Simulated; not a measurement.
Run report: Ta, single-point calculation

Ta (2 atoms in the cell), set up with DFT, PBE, all-electron LAPW, scalar-relativistic.

It belongs to a series of runs on one base structure; here: volume scaled by 0.45, LAPW.

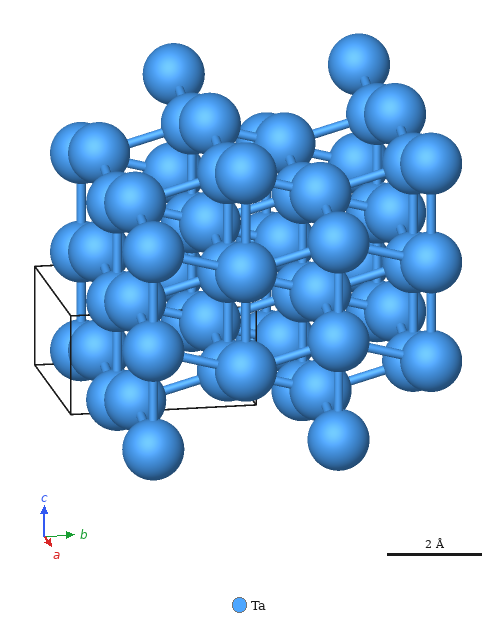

Figure 1. The structure (ball-and-stick view of the cell 2 times as large as that of the calculation, set on its symmetry axes, repeated 2 × 2 × 3, seen slightly off an axis). Near neighbours in the crystal (not all of them lie inside the picture): Ta has 6 Ta at 2.09 to 2.18 Å.

**Outcome**

```csv
quantity,value
outcome,refused by the program
space group (tolerance 0.01 Å),I4₁/amd (141)
hardware,"1 thread of Arm Neoverse V1, 24 GiB of memory available, shared host"
```

The program refused the input: “memory limit exceeded: the `scf loop` phase needs 2.01 GiB against the run's memory maximum of 2.00 GiB; largest carriers: full-potential states 0.63 GiB, full-potential basis 0.61 GiB, wavefunctions 0.33 GiB, unmodelled-tail allowance 0.28 GiB, full-potential band sums 0.09 GiB …”

**Input**
```yaml
crystal:
  lattice:
    - [-2.0137327076, 2.0137327076, 1.0921851719]
    - [2.0137327076, -2.0137327076, 1.0921851719]
    - [2.0137327076, 2.0137327076, -1.0921851719]
  atoms:
    - { symbol: Ta, position: [-0.375, -0.125, -0.25] }
    - { symbol: Ta, position: [0.375, 0.125, 0.25] }
kpoints:
  mp_grid: { grid: [17, 17, 17] }
  band_path:
    path:
      - [0.0, 0.0, 0.0]
      - [0.0, 0.0, 0.5]
      - [-0.5, 0.5, 0.5]
      - [0.0, 0.0, 0.0]
      - [0.3235408953, 0.3235408953, -0.3235408953]
      - [-0.3235408953, 0.6764591047, 0.3235408953]
      - [-0.5, 0.5, 0.5]
      - [0.0, 0.0, 0.5]
      - [0.25, 0.25, 0.25]
    npoints: 8
scf:
  occupations: { method: fermi_dirac, width: 0.1 }
hamiltonian:
  xc: pbe
  pseudopotentials: { kind: all_electron, lapw: { basis_error: 0.001 } }
output:
  forces: true
  stress: true
  eigenvalues: true
  populations: true
  dos: { projected: true, de: 0.2, e_range: [-14, 8] }
```

Run as:
```bash
dft run input.yaml --threads 1 --pin off --max-ram 2048MiB --backend cpu --events-out ev --progress --plain --runs-dir out
```

**The program's output**
```
Ta: projections on atomic orbitals take those of the free atom 1s2 2s2 2p6 3s2 3p6 3d10 4s2 4p6 4d10 4f14 5s2 5p6 5d3 6s2, of charge +0.00 (hamiltonian.pseudopotentials.projection_atoms)
LAPW: plane waves up to 12.450 Å⁻¹, error target 1.0e-3 eV per atom; small_component_spin mean_spin; Ta in spheres of 1.043 Å, 45 of its electrons in bands, Dirac shells [] (how accurate: hamiltonian.pseudopotentials.lapw.basis_error, Limitations)
Engine: dft, aarch64-unknown-linux-gnu
Pseudopotentials: kind: all_electron
Pseudopotential: Ta, LAPW, valence charge 45, lapw/all_electron/scalar/gaussian/Ta, Koelling and Harmon's equation, gaussian nucleus
Functional definition: PBE
  parameter kappa = 0.804
  parameter beta = 0.06672455060314922
  exchange = pbe_x(kappa = kappa, mu = beta*pi^2/3)
  correlation = pbe_c(beta = beta)
name one with --spill-dir DIR, on a local disk that has 204.6 MiB free on top of a fifth of its size, which is kept free (a 1 TiB disk: 205.00 GiB free)
with nothing else changed it takes a maximum of at least 2.01 GiB, with nothing to spare, and 2.21 GiB leaves up to a tenth: --max-ram 2.21GiB where that set the maximum, else more of the term that did, and with no share typed, where 2.21 GiB is over 0.88 of the host's memory or its container's limit, a share of 0.88 or more that holds the maximum too (--max-ram-frac F), where one does; The budget is ten elevenths of this run's memory maximum, which was set by `override`, `--max-ram`. Only more of that lifts it, as far as the next of its terms, where there is one: `probe`, the memory found free on the host or within its container's limit (plus what this process already holds); `hard-limit-fraction`, `--max-ram-frac`'s share of the host's memory or its container's limit, at most the whole. Or run on fewer --threads (every phase holds memory for each worker), or reduce the deck (k-points, bands, cutoff, basis.xc_grid; a resume cannot: its deck is fixed); --dry-run prints the memory plan (there is none under scf.eigensolver.kind: dense, nor of a phonons: deck that is refused for the q-mesh of its integrals; under relax.cell it leaves out what runs after the relaxation; the manual's page Python interface lists what else it leaves out, under The engine at run.memory_plan())
```

Cost: the run behind this (2 atoms in its input) lasted 1.6 s of wall time on one thread of Arm Neoverse V1. The machine was shared with other jobs. The program was a development build.
